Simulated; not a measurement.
Single-point calculation, with input and output: GeSi

- system: GeSi (6 atoms in the cell)
- method: DFT, r2SCAN, plane waves, PAW

The structure was built on a prototype by a generator. The run did not end well. The geometry comes from this level: r2SCAN.

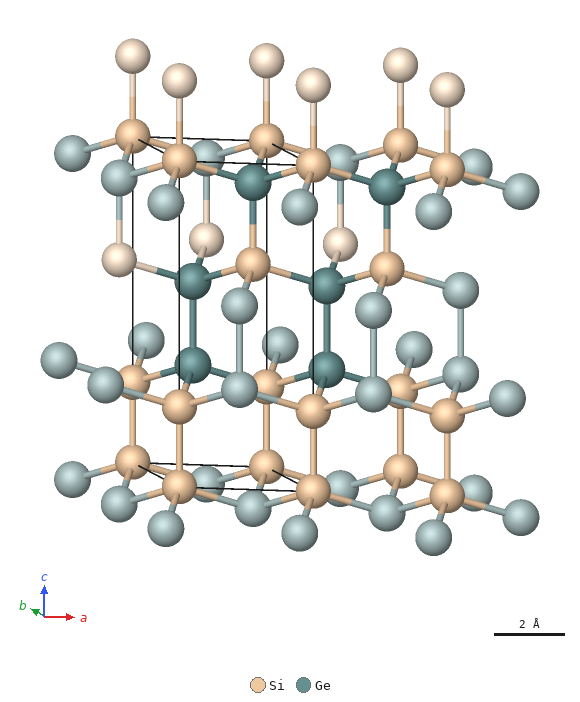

Figure 1. The input geometry (ball-and-stick view of the cell of the calculation, repeated 2 × 1 × 1, seen slightly off an axis; neighbours outside the cell are drawn fainter). An atom can appear more than once, as a periodic image. Near neighbours in the periodic cell (some may lie outside the picture): Si has 3 Ge at 2.40 Å and 1 Si at 2.35 Å; Si has 4 Ge at 2.40 Å; Ge has 1 Ge at 2.46 Å and 3 Si at 2.40 Å; Ge has 4 Si at 2.40 Å.

**Input**
```yaml
crystal:
  lattice:
    - [3.9252119362, 0.0, 0.0]
    - [-1.9626059681, 3.399333252, 0.0]
    - [0.0, 0.0, 9.5923375067]
  atoms:
    - { symbol: Si, position: [0.0, 0.0, 0.0018455699] }
    - { symbol: Si, position: [0.6666666667, 0.3333333333, 0.6681428477] }
    - { symbol: Ge, position: [0.3333333333, 0.6666666667, 0.329329173] }
    - { symbol: Ge, position: [0.6666666667, 0.3333333333, 0.9184402762] }
    - { symbol: Ge, position: [0.3333333333, 0.6666666667, 0.5856841906] }
    - { symbol: Si, position: [0.0, 0.0, 0.2465579427] }
kpoints:
  mp_grid: { grid: [6, 6, 2] }
hamiltonian:
  xc: r2scan
scf:
  occupations: { method: fixed }
dielectric: {}
```

Launch command:
```bash
dft run input.yaml --threads 4 --pin off --max-ram 6451MiB --backend cpu --events-out ev --progress --plain --runs-dir out
```

**Log**
```
Engine: dft, aarch64-unknown-linux-gnu
Pseudopotentials: kind: paw
Pseudopotential: Si, paw, valence charge 4, recommended cutoff 500 eV (meta_gga), Si.paw
Pseudopotential: Ge, paw, valence charge 14, recommended cutoff 500 eV (meta_gga), Ge.paw
Functional definition: r2SCAN
  parameter k0 = 0.174
  parameter k1 = 0.065
  parameter a1 = 4.9479
  exchange = r2scan_x(k0 = k0, k1 = k1, a1 = a1)
  correlation = r2scan_c
Crystal: 6 atoms, lattice volume = 127.992 Å³
Basis set: ecut = 500 eV, 3245 PW (Γ), exchange–correlation on 120×120×288 points (64 copies of the dense FFT grid, shifted against one another)
Bands: 33, of which v1, the nominal top of the filled ones, is band 27 counted from 1 (26 counted from 0)
Symmetry: 6 space group operations
k-points: 26 of 72 (irreducible under 2 space group operations, time reversal used)
Non-local potential: Si, projectors of the file, l = 0: 2, l = 1: 2, l = 2: 2
Non-local potential: Ge, projectors of the file, l = 0: 2, l = 1: 2, l = 2: 3, l = 3: 1
PAW form: soft (Blöchl's): semilocal exchange-correlation on the pseudo side does not see the compensation charge
PAW frozen core: Si, regenerated for the run's functional (the file was generated under x = pbe(κ = 0.804, μ = 0.2195149727645171), c = pbe(β = 0.06672455060314922))
PAW frozen core: Ge, regenerated for the run's functional (the file was generated under x = pbe(κ = 0.804, μ = 0.2195149727645171), c = pbe(β = 0.06672455060314922))
PAW one-centre angular grid: Si, 302 points (default); XC on 160 Gauss nodes
PAW one-centre angular grid: Ge, 590 points (default); XC on 160 Gauss nodes
Initial density: superposition of atomic densities (neutral atoms: chi_scale 0, normalization atom), corrected by the library's trained network
Initial wavefunctions: pseudopotential atomic-orbital guess
Functional: x = r2scan, c = r2scan; τ floored in thin density (d = 2e-4 eV/Å³)
SCF iter   1: F=—  HF=-14825.789594 eV  |F-HF|=—  |Δ(HF+E_count)|=         —  Δρ=5.60e-3  dr2=3.59e-2  dr2_τ=2.40e-2  ethr=1.77e-3  ⟨swp⟩=4.6  Hψ=3133  notcnv=0  defer=96
preconditioner: auto → Resta (q_TF=auto, 2.363 Å⁻¹)  ε∞=4.5  [insulator: Δε(μ)=0.910 eV  Ē_g=8.610 eV  n_scr=36 (ndim 8)  ℏωp=16.1 eV  f_vac=0.005  ε∞_Penn≈4.5]
SCF iter   2: F=—  HF=-14825.818318 eV  |F-HF|=—  |Δ(HF+E_count)|=   2.87e-2  Δρ=2.03e-3  dr2=5.39e-3  dr2_τ=6.41e-5  ethr=6.65e-5  ⟨swp⟩=3.0  Hψ=1863  notcnv=0  defer=101
SCF iter   3: F=—  HF=-14825.817245 eV  |F-HF|=—  |Δ(HF+E_count)|=   1.07e-3  Δρ=1.30e-3  dr2=1.73e-3  dr2_τ=1.34e-5  ethr=9.98e-6  ⟨swp⟩=2.0  Hψ=1436  notcnv=0  defer=104
SCF iter   4: F=—  HF=-14825.816958 eV  |F-HF|=—  |Δ(HF+E_count)|=   2.88e-4  Δρ=1.76e-4  dr2=2.46e-5  dr2_τ=2.87e-7  ethr=3.20e-6  ⟨swp⟩=2.0  Hψ=1113  notcnv=0  defer=104
SCF iter   5: F=—  HF=-14825.816958 eV  |F-HF|=—  |Δ(HF+E_count)|=   3.69e-7  Δρ=3.69e-5  dr2=2.11e-6  dr2_τ=2.39e-8  ethr=4.55e-8  ⟨swp⟩=2.0  Hψ=1336  notcnv=0  defer=71
SCF iter   6: F=—  HF=-14825.816957 eV  |F-HF|=—  |Δ(HF+E_count)|=   8.49e-7  Δρ=1.33e-5  dr2=2.30e-7  dr2_τ=2.45e-9  ethr=3.91e-9  ⟨swp⟩=2.0  Hψ=1344  notcnv=0  defer=44
SCF iter   7: F=—  HF=-14825.816957 eV  |F-HF|=—  |Δ(HF+E_count)|=   1.92e-8  Δρ=4.87e-6  dr2=3.14e-8  dr2_τ=3.65e-10  ethr=4.26e-10  ⟨swp⟩=2.0  Hψ=1520  notcnv=0  defer=44
SCF iter   8: F=—  HF=-14825.816957 eV  |F-HF|=—  |Δ(HF+E_count)|=   1.41e-8  Δρ=1.67e-6  dr2=3.91e-9  dr2_τ=3.43e-11  ethr=5.81e-11  ⟨swp⟩=2.0  Hψ=1367  notcnv=0  defer=44
SCF iter   9: F=—  HF=-14825.816957 eV  |F-HF|=—  |Δ(HF+E_count)|=  3.13e-10  Δρ=4.20e-7  dr2=2.54e-10  dr2_τ=2.16e-12  ethr=7.24e-12  ⟨swp⟩=2.0  Hψ=1495  notcnv=0  defer=44
SCF iter  10: F=-14825.816957 eV  HF=-14825.816957 eV  |F-HF|=2.00e-11  |Δ(HF+E_count)|=  5.82e-11  Δρ=1.03e-7  dr2=1.40e-11  dr2_τ=1.37e-13  ethr=1.00e-12  ⟨swp⟩=9.5  Hψ=2976  notcnv=0
SCF 1 converged in 10 iterations: F = -14825.816957 eV  dr2 = 1.40e-11
  greatest PAW one-centre occupation: 0.998 electrons in one spin orbital (limit 2), on the Ge atom at site 4 (counted from 0), in its partial waves of l = 2
DFPT response loops at Γ: preconditioner auto → Resta (q_TF=auto, 2.363 Å⁻¹)  ε∞=8.1 (no band partly filled); β = 1.00, the filter's whole step (`scf.mixing.beta` (0.50) is not read by the response loops at its default; to damp them type it under 1.00, their step now; it binds the ground state too); Broyden in place of MSR1
── the response to a field inside a basis, on 14×14×6 k-points: an SCF that follows is theirs, and a resumed run solves both again ──
Bands: 28, of which v1, the nominal top of the filled ones, is band 27 counted from 1 (26 counted from 0)
k-points: 315 of 1176 (irreducible under 2 space group operations, time reversal used)
Initial density: handed on by an earlier stage of this run
Initial wavefunctions: pseudopotential atomic-orbital guess (no wavefunctions were taken with the density)
Eigensolver: Dense (315 Hₖ)
SCF iter   1: F=—  HF=-14825.750538 eV  |F-HF|=—  |Δ(HF+E_count)|=         —  Δρ=5.01e-4  dr2=2.38e-4  dr2_τ=7.33e-6  ethr=1.00e-1
preconditioner: auto → Resta (q_TF=auto, 2.363 Å⁻¹)  ε∞=5.8  [insulator: Δε(μ)=0.811 eV  Ē_g=7.311 eV  n_scr=36 (ndim 8)  ℏωp=16.1 eV  f_vac=0.004  ε∞_Penn≈5.8]
SCF iter   2: F=—  HF=-14825.750590 eV  |F-HF|=—  |Δ(HF+E_count)|=   5.26e-5  Δρ=3.11e-4  dr2=9.58e-5  dr2_τ=7.33e-7  ethr=4.41e-7
SCF iter   3: F=—  HF=-14825.750623 eV  |F-HF|=—  |Δ(HF+E_count)|=   3.26e-5  Δρ=5.80e-5  dr2=4.64e-6  dr2_τ=5.05e-8  ethr=1.77e-7
SCF iter   4: F=—  HF=-14825.750622 eV  |F-HF|=—  |Δ(HF+E_count)|=   1.39e-6  Δρ=2.17e-5  dr2=9.12e-7  dr2_τ=6.55e-9  ethr=8.58e-9
SCF iter   5: F=-14825.750622 eV  HF=-14825.750622 eV  |F-HF|=8.93e-9  |Δ(HF+E_count)|=   2.35e-7  Δρ=4.30e-6  dr2=2.50e-8  dr2_τ=3.38e-10  ethr=1.69e-9
SCF 1 converged in 5 iterations: F = -14825.750622 eV  dr2 = 2.50e-8
DFPT response loops at Γ: preconditioner auto → Resta (q_TF=auto, 2.363 Å⁻¹)  ε∞=8.6 (no band partly filled); β = 1.00, the filter's whole step (`scf.mixing.beta` (0.50) is not read by the response loops at its default; to damp them type it under 1.00, their step now; it binds the ground state too); Broyden in place of MSR1
```

**What the run reported**

```csv
quantity,value
outcome,stopped at the time limit
space group (tolerance 0.01 Å),P3m1 (156)
hardware,"4 threads of Arm Neoverse V2, 24 GiB of memory available, shared host"
wall time,4.6 min (CPU time 18 min)
peak memory,3.8 GiB
```

**Diagnosis**

The run was cut off by its time limit, so the output is incomplete.
